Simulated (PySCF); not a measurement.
**2-isopropylpyridine: NMR shifts and electronic excitations in gas and solvents**

Aim: compute the NMR shifts and electronic excitations of 2-isopropylpyridine (`CC(C)c1ccccn1`), and see what a dielectric continuum does where one was used.

Programs: PySCF 2.14.0, with density-fitted response routines of our own. Each step states its level of theory. These are calculated values for one molecule, in the gas phase or a continuum, unless marked as measured. Atoms are numbered from 0 throughout.

## 1. The starting structure

20 atoms, charge 0, multiplicity 1; geometry from: GFN2-xTB. The atoms were then displaced at random by about 0.01 Å, so the start is not that level's minimum.

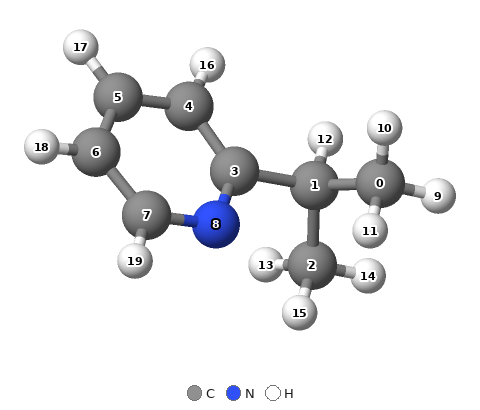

The starting geometry (carbon grey, nitrogen blue, hydrogen white), atoms numbered.

## 2. Relaxing the molecule at PBE0-D3(BJ)/def2-SVP

The job: settings as JSON, then the geometry in Å.

```
{"job": {"xc": "PBE0", "basis": "def2-SVP", "d3": "d3bj", "grid": 1, "shake": 0.01, "kind": "geom"}, "charge": 0, "multiplicity": 1}
C     -1.756690    -0.125820     1.461440
C     -1.328700    -0.355110     0.016480
C     -2.024680     0.623400    -0.949680
C      0.205310    -0.181080    -0.075710
C      1.001170    -1.234170    -0.475910
C      2.365910    -1.005410    -0.531900
C      2.873090     0.239410    -0.198270
C      1.969580     1.221830     0.176580
N      0.650390     1.019060     0.263030
H     -2.859590    -0.202570     1.547860
H     -1.318880    -0.816360     2.142240
H     -1.483250     0.903650     1.766090
H     -1.610180    -1.365680    -0.276680
H     -1.715470     0.430090    -1.959320
H     -3.090140     0.519240    -0.875360
H     -1.721490     1.657100    -0.678480
H      0.587570    -2.179880    -0.718650
H      3.028480    -1.798400    -0.827270
H      3.918540     0.446430    -0.231940
H      2.258010     2.219650     0.455540
```

On the command line:

```sh
OMP_NUM_THREADS=1 python probes_run.py task.json out
```

This one command runs all jobs of the session in turn.

Standard output:

```text
step   0  E = -365.54217509  max force = 0.046877
step   1  E = -365.54898091  max force = 0.006507
step   2  E = -365.54913222  max force = 0.003406
step   3  E = -365.54913210  max force = 0.002197
step   4  E = -365.54920681  max force = 0.000767
step   5  E = -365.54921209  max force = 0.000239
optimisation converged
```

Run time: 81 s. Hardware: 1 thread of Intel Xeon Platinum 8488C, shared host; peak memory 0.74 GiB.

Step by step:

```
step  energy from step 0 (eV)  largest force component (eV/Å)
   0                   0.0000                          2.4105
   1                  -0.1852                          0.3346
   2                  -0.1893                          0.1751
   3                  -0.1893                          0.1130
   4                  -0.1913                          0.0394
   5                  -0.1915                          0.0123
```

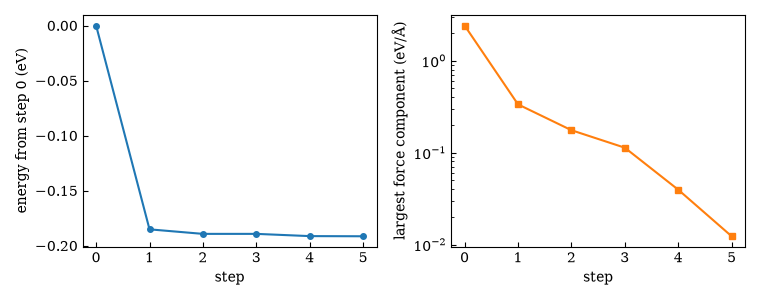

Energy and largest force along the relaxation.

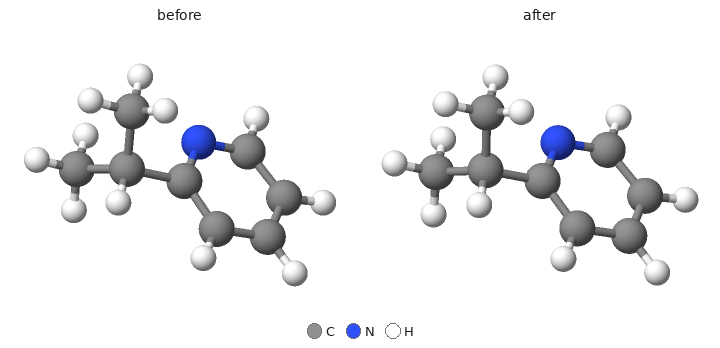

Before and after, at one scale.

Close pairs (by a distance rule), those that changed most:

```
  bond  before (Å)  after (Å)  change (Å)
C0–H10       1.064      1.101      +0.037
 C1–C3       1.547      1.512      -0.034
C4–H16       1.060      1.093      +0.032
C2–H14       1.073      1.101      +0.028
C2–H13       1.073      1.101      +0.027
C6–H18       1.066      1.092      +0.026
C7–H19       1.075      1.097      +0.021
 C3–C4       1.379      1.400      +0.020
```

The final coordinates are the input of the step that follows.

```
                         at the end point                value
  point group (found at 0.08 Å tolerance)                   Cs
rotational constants (GHz, main isotopes)  3.426, 1.134, 1.043
                        dipole moment (D)                 1.73
```

## 3. Shielding tensors: PBE0/pcSseg-1 in cyclohexane

The job: settings as JSON, then the geometry in Å.

```
{"job": {"kind": "nmr", "xc": "PBE0", "basis": "pcSseg-1", "solvent": "cyclohexane", "pop": true}, "charge": 0, "multiplicity": 1}
C     -1.731384    -0.074062     1.359428
C     -1.222341    -0.303381    -0.062089
C     -1.892584     0.646197    -1.053108
C      0.280241    -0.138899    -0.113438
C      1.126932    -1.188300    -0.488455
C      2.501840    -0.972692    -0.516509
C      2.991249     0.283094    -0.169227
C      2.069096     1.265123     0.192091
N      0.756910     1.063927     0.219200
H     -2.825786    -0.183648     1.407068
H     -1.283727    -0.788865     2.066955
H     -1.465559     0.941054     1.690664
H     -1.451787    -1.341580    -0.356738
H     -1.570688     0.442384    -2.085858
H     -2.988515     0.549411    -1.009865
H     -1.623077     1.685783    -0.813157
H      0.705419    -2.160654    -0.754333
H      3.183193    -1.776834    -0.806245
H      4.061130     0.501380    -0.176120
H      2.414382     2.267601     0.472594
```

Method: GIAO PBE0/pcSseg-1 NMR shielding, non-relativistic, IEF-PCM cyclohexane.

Standard output:

```text
coarse grid: 16576 points
cycle   1  E = -365.6464094180  dE =  1.233e+00  |g| = 4.183e-01  |ddm| = 4.072e+00
cycle   2  E = -365.6417347791  dE =  4.675e-03  |g| = 4.652e-01  |ddm| = 8.888e-01
cycle   3  E = -365.6936612817  dE = -5.193e-02  |g| = 6.908e-02  |ddm| = 4.445e-01
cycle   4  E = -365.6942975579  dE = -6.363e-04  |g| = 4.115e-02  |ddm| = 7.790e-02
cycle   5  E = -365.6946696895  dE = -3.721e-04  |g| = 8.960e-03  |ddm| = 4.562e-02
cycle   6  E = -365.6946888489  dE = -1.916e-05  |g| = 3.199e-03  |ddm| = 1.182e-02
cycle   7  E = -365.6946913572  dE = -2.508e-06  |g| = 5.694e-04  |ddm| = 3.200e-03
final grid: 159752 points
cycle   8  E = -365.7471885791  dE = -4.751e-05  |g| = 8.616e-03  |ddm| = 4.736e-02
cycle   9  E = -365.7471843837  dE =  4.195e-06  |g| = 9.622e-03  |ddm| = 1.814e-02
cycle  10  E = -365.7472076915  dE = -2.331e-05  |g| = 1.526e-03  |ddm| = 9.843e-03
cycle  11  E = -365.7472082577  dE = -5.662e-07  |g| = 3.299e-04  |ddm| = 1.679e-03
cycle  12  E = -365.7472082813  dE = -2.362e-08  |g| = 9.837e-05  |ddm| = 3.510e-04
cycle  13  E = -365.7472082835  dE = -2.268e-09  |g| = 2.800e-05  |ddm| = 1.221e-04
cycle  14  E = -365.7472082837  dE = -1.774e-10  |g| = 6.015e-06  |ddm| = 2.927e-05
converged SCF energy = -365.7472082837

GIAO shielding tensors (ppm)
atom      isotropic    diamagn.    paramagn.     s11        s22        s33       span
  0 C      159.432     246.810     -87.378    145.750    151.075    181.471     35.721
  1 C      144.478     243.291     -98.813    134.403    138.746    160.284     25.881
  2 C      159.384     246.677     -87.293    145.782    150.820    181.550     35.768
  3 C       10.696     257.225    -246.530    -85.834    -28.154    146.074    231.908
  4 C       57.116     255.126    -198.010    -48.355     58.648    161.056    209.410
  5 C       41.854     252.563    -210.709    -72.591     20.566    177.588    250.179
  6 C       57.984     259.131    -201.147    -53.485     51.926    175.512    228.997
  7 C       28.624     249.986    -221.362    -81.458     23.643    143.687    225.145
  8 N      -82.867     332.264    -415.131   -383.486   -165.620    300.506    683.993
  9 H       30.151      29.216       0.935     26.321     27.323     36.808     10.488
 10 H       30.139      30.007       0.132     26.000     28.206     36.211     10.211
 11 H       29.507      30.164      -0.657     25.037     29.035     34.449      9.412
 12 H       28.623      33.081      -4.458     25.156     26.802     33.910      8.754
 13 H       30.133      29.832       0.301     25.974     28.203     36.221     10.246
 14 H       30.148      29.105       1.044     26.321     27.327     36.797     10.476
 15 H       29.519      30.058      -0.539     25.035     29.072     34.449      9.414
 16 H       24.048      33.156      -9.107     20.635     22.717     28.793      8.158
 17 H       23.507      29.520      -6.013     20.268     23.768     26.484      6.215
 18 H       24.077      29.264      -5.187     21.383     24.123     26.725      5.342
 19 H       22.507      29.577      -7.071     18.269     23.109     26.142      7.873
```

Wall time 35 s (1 thread of Intel Xeon Platinum 8488C, shared host); peak memory 1.1 GiB.

Shifts follow as δ = σ(reference) − σ, with reference shieldings (ppm) from runs at the same level and on the same kind of geometry: 1H TMS 31.26, 13C TMS 184.8, 15N NH3 266.9. The references are single molecules in the same continuum, so shifts against H2O, NH3, PH3, H3PO4 or CFCl3 are not on the usual liquid scales and can be off by tens of ppm. Atoms listed in one row are averaged.

```
                      atoms                                          environment  σ (ppm)  δ (ppm)
                         C3  substituted aromatic carbon next to a ring nitrogen     10.7    174.1
                         C7                  aromatic CH next to a ring nitrogen     28.6    156.2
                         C5                                          aromatic CH     41.9    143.0
                         C4                                          aromatic CH     57.1    127.7
                         C6                                          aromatic CH     58.0    126.8
                         C1                           sp3 CH on an aromatic ring    144.5     40.3
                     C0, C2                                        methyl carbon    159.4     25.4
                        H19   hydrogen on an aromatic CH next to a ring nitrogen    22.51     8.75
                        H17                           hydrogen on an aromatic CH    23.51     7.75
                        H16                           hydrogen on an aromatic CH    24.05     7.21
                        H18                           hydrogen on an aromatic CH    24.08     7.18
                        H12            hydrogen on an sp3 CH on an aromatic ring    28.62     2.63
H9, H10, H11, H13, H14, H15                          hydrogen on a methyl carbon    29.93     1.32
                         N8                          pyridine-type ring nitrogen    -82.9    349.8
```

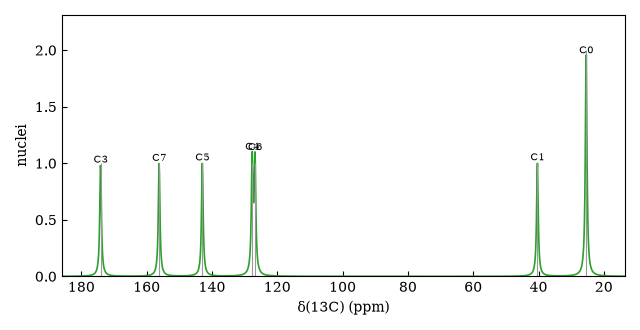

13C lines at the computed shifts, without couplings. Lines are broadened to a width of 0.59 ppm (Lorentzian).

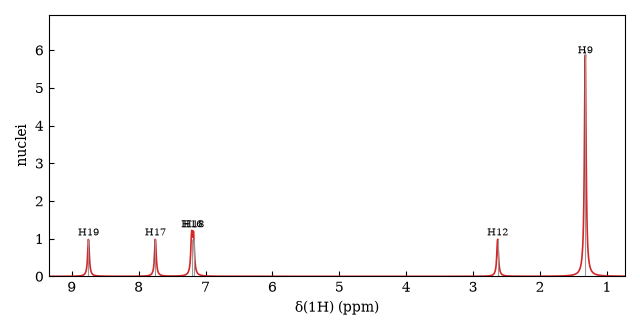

1H lines at the computed shifts, without couplings. Lines are broadened to a width of 0.03 ppm (Lorentzian).

The run also stored atomic charges by several schemes (e):

```
 atoms  Mulliken    IAO  Hirshfeld  ESP fit
C0, C2     -0.22  -0.41      -0.12    -0.40
    C1     -0.27  -0.10      -0.02     0.09
    C3      0.09   0.14       0.07     0.81
    C4     -0.11  -0.19      -0.06    -0.74
    C5     -0.02  -0.12      -0.03     0.30
    C6     -0.19  -0.19      -0.06    -0.60
    C7      0.14  -0.01       0.01     0.44
    N8     -0.44  -0.30      -0.15    -0.74
```

IAO charges:

C0 -0.41; C1 -0.10; C2 -0.41; C3 0.14; C4 -0.19; C5 -0.12; C6 -0.19; C7 -0.01; N8 -0.30; H9 0.13; H10 0.14; H11 0.14; H12 0.13; H13 0.14; H14 0.13; H15 0.14; H16 0.16; H17 0.16; H18 0.16; H19 0.15

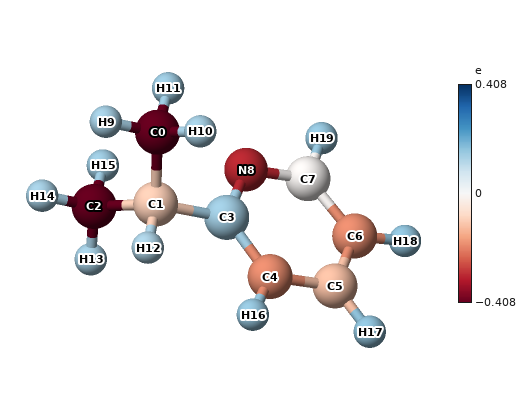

IAO charges, as colours on the atoms.

Mayer bond orders: C0–C1 1.03, C1–C2 1.03, C1–C3 0.98, C3–C4 1.35, C4–C5 1.44, C5–C6 1.42, C6–C7 1.40, C7–N8 1.50, N8–C3 1.43.

Ring of atoms C3, C4, C5, C6, C7, N8: NICS(0) -7.2, NICS(1) -11.1, NICS(1)zz -27.4 ppm (means of both faces).

## 4. Shielding tensors: PBE0/pcSseg-1 in water

The job, as its differences from that of step 3:

```diff
@@ -1,2 +1,2 @@
-{"job": {"kind": "nmr", "xc": "PBE0", "basis": "pcSseg-1", "solvent": "cyclohexane", "pop": true}, "charge": 0, "multiplicity": 1}
+{"job": {"kind": "nmr", "xc": "PBE0", "basis": "pcSseg-1", "solvent": "water", "pop": false}, "charge": 0, "multiplicity": 1}
 C     -1.731384    -0.074062     1.359428
```

Method: GIAO PBE0/pcSseg-1 NMR shielding, non-relativistic, IEF-PCM water.

Standard output:

```text
coarse grid: 16576 points
cycle   1  E = -365.6532117735  dE =  1.227e+00  |g| = 4.097e-01  |ddm| = 4.071e+00
cycle   2  E = -365.6518404701  dE =  1.371e-03  |g| = 4.410e-01  |ddm| = 8.187e-01
cycle   3  E = -365.6985336839  dE = -4.669e-02  |g| = 5.559e-02  |ddm| = 3.797e-01
cycle   4  E = -365.6989485724  dE = -4.149e-04  |g| = 3.381e-02  |ddm| = 5.865e-02
cycle   5  E = -365.6991839248  dE = -2.354e-04  |g| = 7.701e-03  |ddm| = 3.284e-02
cycle   6  E = -365.6991970187  dE = -1.309e-05  |g| = 2.688e-03  |ddm| = 9.600e-03
cycle   7  E = -365.6991988016  dE = -1.783e-06  |g| = 5.242e-04  |ddm| = 2.704e-03
final grid: 159752 points
cycle   8  E = -365.7516668007  dE = -4.847e-05  |g| = 8.495e-03  |ddm| = 4.753e-02
cycle   9  E = -365.7516643264  dE =  2.474e-06  |g| = 9.192e-03  |ddm| = 1.711e-02
cycle  10  E = -365.7516855189  dE = -2.119e-05  |g| = 1.290e-03  |ddm| = 8.838e-03
cycle  11  E = -365.7516859085  dE = -3.896e-07  |g| = 3.009e-04  |ddm| = 1.311e-03
cycle  12  E = -365.7516859273  dE = -1.888e-08  |g| = 9.446e-05  |ddm| = 3.144e-04
cycle  13  E = -365.7516859295  dE = -2.142e-09  |g| = 2.369e-05  |ddm| = 1.118e-04
cycle  14  E = -365.7516859296  dE = -1.266e-10  |g| = 5.066e-06  |ddm| = 2.373e-05
converged SCF energy = -365.7516859296

GIAO shielding tensors (ppm)
atom      isotropic    diamagn.    paramagn.     s11        s22        s33       span
  0 C      159.640     247.211     -87.571    146.138    150.980    181.803     35.665
  1 C      145.313     243.062     -97.749    135.850    139.013    161.077     25.227
  2 C      159.587     247.083     -87.496    146.143    150.740    181.879     35.736
  3 C       10.584     257.556    -246.971    -85.627    -29.120    146.500    232.128
  4 C       56.060     254.605    -198.546    -49.685     55.408    162.456    212.141
  5 C       40.133     252.416    -212.283    -74.618     16.065    178.951    253.569
  6 C       56.946     258.788    -201.843    -54.988     49.035    176.790    231.778
  7 C       28.638     250.429    -221.791    -81.101     22.595    144.420    225.521
  8 N      -73.169     333.203    -406.372   -358.863   -161.338    300.693    659.555
  9 H       30.022      29.143       0.879     26.163     27.149     36.755     10.591
 10 H       30.092      30.009       0.083     25.948     28.120     36.208     10.259
 11 H       29.725      30.444      -0.719     25.283     29.318     34.575      9.292
 12 H       28.432      32.854      -4.422     24.875     26.554     33.867      8.991
 13 H       30.083      29.832       0.251     25.919     28.115     36.215     10.296
 14 H       30.020      29.034       0.986     26.165     27.153     36.743     10.578
 15 H       29.738      30.341      -0.602     25.283     29.356     34.576      9.293
 16 H       23.791      32.868      -9.077     20.302     22.545     28.525      8.223
 17 H       23.245      29.357      -6.113     19.979     23.534     26.221      6.242
 18 H       23.832      29.100      -5.268     21.079     23.968     26.449      5.370
 19 H       22.478      29.425      -6.946     18.165     23.210     26.061      7.896
```

Wall time 32 s (1 thread of Intel Xeon Platinum 8488C, shared host); peak memory 1.1 GiB.

In short: δ C3 174.9, C7 156.9, C5 145.4, C4 129.4, H19 8.76, H17 7.99 ppm.

(Continued in part 2 of 2.)
